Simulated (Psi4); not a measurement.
**A workflow on CH2ClNSi (SMILES N#C[SiH2]Cl)**

Aim: a series of 15 runs (HF/def2-SVP, UHF/def2-SVP) of CH2ClNSi and its partners. 

The results are computed with Psi4 1.11.

## (1) The structure to begin with

CH2ClNSi: 6 atoms, total charge 0, spin state singlet. SMILES: `N#C[SiH2]Cl`. The coordinates come from a PBE0-D4/def2-TZVP relaxation.

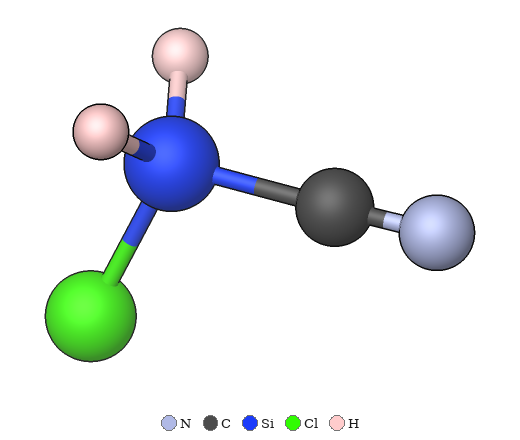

Viewed from a chosen angle; nitrogen light blue, carbon dark grey, silicon blue, chlorine green, hydrogen pink.

## (2) The energy at HF/def2-SVP (density fitting) (run 1)

File ch2clnsi.xyz:

```xyz
6
CH2ClNSi
N      0.718400    -2.181700     0.871400
C      0.411500    -1.147500     0.468400
Si    -0.052400     0.521300    -0.167200
Cl    -1.890800     0.388400    -1.028300
H      0.951900     0.912500    -1.173900
H     -0.096700     1.443000     0.983200
```

File ch2clnsi.py:

```python
import psi4

psi4.set_memory('1600 MB')
psi4.set_num_threads(1)
psi4.core.set_output_file('ch2clnsi.out', False)

with open('ch2clnsi.xyz') as f:
    atoms = ''.join(f.readlines()[2:])
molecule = psi4.geometry('0 1\n' + atoms + 'symmetry c1')

e_tot = psi4.energy("hf/def2-SVP")
print(f'hf/def2-SVP energy: {e_tot:.10f} Eh')
```

The run is started by

```console
$ python ch2clnsi.py
```

ch2clnsi.out, cut to the lines that bear on the results:

```text
[...]
  Running in c1 symmetry.
[...]
  Nuclear repulsion =  175.856438503167283
[...]
  Multiplicity = 1
[...]
  Nalpha       = 23
  Nbeta        = 23
[...]
    Number of basis functions: 74
[...]
   @DF-RHF iter   1:  -841.57923914197931   -8.44424e-01   4.43104e-03 DIIS/ADIIS
[...]
   @DF-RHF iter   8:  -841.65112114951557   -3.29253e-08   7.78387e-07 DIIS
[...]
    Orbital Energies [Eh]
    ---------------------
    Doubly Occupied:
       1A   -104.814002     2A    -68.850797     3A    -15.602889
       4A    -11.273789     5A    -10.578813     6A     -8.053346
       7A     -8.050663     8A     -8.050621     9A     -6.217245
      10A     -4.328771    11A     -4.327662    12A     -4.326714
      13A     -1.224865    14A     -1.125428    15A     -0.813438
      16A     -0.644826    17A     -0.569829    18A     -0.569107
      19A     -0.565262    20A     -0.497736    21A     -0.496199
      22A     -0.483252    23A     -0.472077
[...]
  @DF-RHF Final Energy:  -841.65112114951557
   => Energetics <=
    Nuclear Repulsion Energy =            175.8564385031672828
    One-Electron Energy =               -1511.1403997869497289
    Two-Electron Energy =                 493.6328401342668712
    Total Energy =                       -841.6511211495155749
[...]
 Multipole Moments:
 ------------------------------------------------------------------------------------
     Multipole            Electronic (a.u.)      Nuclear  (a.u.)        Total (a.u.)
 ------------------------------------------------------------------------------------
 L = 1.  Multiply by 2.5417464519 to convert [e a0] to [Debye]
 Dipole X            :         -2.9991597            3.0857476            0.0865879
 Dipole Y            :         -0.8029085            2.0185761            1.2156676
 Dipole Z            :         -1.2600946            1.0038306           -0.2562639
 Magnitude           :                                                    1.2453981
[...]
```

Standard output:

```text
hf/def2-SVP energy: -841.6511211495 Eh
```

Wall time 8.2 s (1 thread of Intel Xeon at 2.50GHz (Skylake/Cascade Lake), shared host); peak memory 0.2 GiB.

## (3) The distorted shape: the energy at HF/def2-SVP (density fitting) (run 2)

File job.in:

```
memory 1600 MB

molecule {
  0 1
  N      1.34502013    -3.86149849     1.97286463
  C      0.76506318    -1.90714373     1.21130500
  Si    -0.11158077     1.24643123     0.01019507
  Cl    -3.58565328     0.99528662    -1.61704809
  H      1.78627118     1.98569209    -1.89219222
  H     -0.18273652     2.72687480     1.85797873
  units bohr
  symmetry c1
}

set globals {
  basis def2-SVP
}

energy("scf")
print_variables()
```

The run is started by

```console
$ psi4 -n 1 job.in job.out
```

job.out, cut to the lines that bear on the results:

```text
[...]
  Running in c1 symmetry.
[...]
  Nuclear repulsion =  177.059540305466754
[...]
  Multiplicity = 1
[...]
  Nalpha       = 23
  Nbeta        = 23
[...]
    Number of basis functions: 74
[...]
   @DF-RHF iter   1:  -841.55661035950709   -7.38311e-01   4.38901e-03 ADIIS/DIIS
[...]
   @DF-RHF iter   8:  -841.62716547357718   -2.88118e-08   7.19137e-07 DIIS
[...]
    Orbital Energies [Eh]
    ---------------------
    Doubly Occupied:
       1A   -104.811198     2A    -68.831984     3A    -15.600926
       4A    -11.271225     5A    -10.576103     6A     -8.050631
       7A     -8.047982     8A     -8.047941     9A     -6.206673
      10A     -4.317854    11A     -4.316684    12A     -4.315386
      13A     -1.223094    14A     -1.123578    15A     -0.824595
      16A     -0.657936    17A     -0.586886    18A     -0.567387
      19A     -0.563963    20A     -0.498084    21A     -0.494567
      22A     -0.481618    23A     -0.475033
[...]
  @DF-RHF Final Energy:  -841.62716547357718
   => Energetics <=
    Nuclear Repulsion Energy =            177.0595403054667543
    One-Electron Energy =               -1513.5907145490755283
    Two-Electron Energy =                 494.9040087700316235
    Total Energy =                       -841.6271654735771790
[...]
 Multipole Moments:
 ------------------------------------------------------------------------------------
     Multipole            Electronic (a.u.)      Nuclear  (a.u.)        Total (a.u.)
 ------------------------------------------------------------------------------------
 L = 1.  Multiply by 2.5417464519 to convert [e a0] to [Debye]
 Dipole X            :         -3.0030942            3.0919060            0.0888118
 Dipole Y            :         -0.6114442            1.8904390            1.2789947
 Dipole Z            :         -1.0312836            0.8438990           -0.1873846
 Magnitude           :                                                    1.2956960
[...]
```

It took 9.4 s on 1 thread of Intel Xeon at 2.50GHz (Skylake/Cascade Lake), shared host; peak memory 0.2 GiB.

Runs 3 to 6 aren't shown in full; the table further down has their settings and results.

## (4) The distorted shape: a single-point energy at UHF/def2-SVP (density fitting) (run 7)

File input.dat:

```
memory 1600 MB

molecule molecule1 {
  0 1
  N      0.740549    -2.642526     0.296230
  C      0.433649    -1.608326    -0.106770
  Si    -0.030251     0.060474    -0.742370
  Cl    -1.868651    -0.072426    -1.603470
  H      0.974049     0.451674    -1.749070
  H     -0.096700     1.443000     0.983200
  symmetry c1
}

set {
  reference uhf
  guess_mix true
}

set reference uhf
set stability_analysis follow
set max_attempts 5
energy("scf/def2-SVP")
set stability_analysis none
set guess read
set guess_mix false

energy_value = energy("hf/def2-SVP")
print_variables()
```

The run is started by

```console
$ psi4 -n 1 input.dat output.dat
```

output.dat, cut to the lines that bear on the results:

```text
[...]
  Running in c1 symmetry.
[...]
  Nuclear repulsion =  173.278876103175207
[...]
  Multiplicity = 1
[...]
  Nalpha       = 23
  Nbeta        = 23
[...]
    Number of basis functions: 74
[...]
   @DF-UHF iter   1:  -841.48390116442852   -9.53634e-01   4.57298e-03 ADIIS/DIIS
[...]
   @DF-UHF iter   1:  -841.56525368015889   -1.49271e-09   2.87105e-07 DIIS
[...]
   @S^2 Observed:                2.389707555E-01
[...]
    Orbital Energies [Eh]
    ---------------------
    Alpha Occupied:
       1A   -104.824032     2A    -68.881670     3A    -15.606558
       4A    -11.283498     5A    -10.588537     6A     -8.062990
       7A     -8.060402     8A     -8.059756     9A     -6.241792
      10A     -4.354547    11A     -4.353233    12A     -4.348521
      13A     -1.226331    14A     -1.131205    15A     -0.804089
      16A     -0.637453    17A     -0.572449    18A     -0.570377
      19A     -0.528949    20A     -0.497698    21A     -0.497088
      22A     -0.487709    23A     -0.455628
    Alpha Virtual:
      24A      0.034652    25A      0.096616    26A      0.139109
[...]
  @DF-UHF Final Energy:  -841.56525368015889
   => Energetics <=
    Nuclear Repulsion Energy =            173.2788761031752074
    One-Electron Energy =               -1505.4976253762515626
    Two-Electron Energy =                 490.6534955929174657
    Total Energy =                       -841.5652536801588894
  UHF NO Occupations:
  HONO-2 :   21  A 1.9984889
  HONO-1 :   22  A 1.9959345
[...]
 Multipole Moments:
 ------------------------------------------------------------------------------------
     Multipole            Electronic (a.u.)      Nuclear  (a.u.)        Total (a.u.)
 ------------------------------------------------------------------------------------
 L = 1.  Multiply by 2.5417464519 to convert [e a0] to [Debye]
 Dipole X            :         -2.9966353            3.0652237            0.0685884
 Dipole Y            :         -1.4451396            2.4455910            1.0004514
 Dipole Z            :         -2.0231176            1.5368001           -0.4863175
 Magnitude           :                                                    1.1145008
[...]
```

Run time: 14 s. Hardware: 1 thread of Intel Xeon at 2.50GHz (Skylake/Cascade Lake), shared host; peak memory 0.22 GiB.

Runs 8 to 14 aren't shown in full; the table further down has their settings and results.

(Part 1 of 2 ends here.)
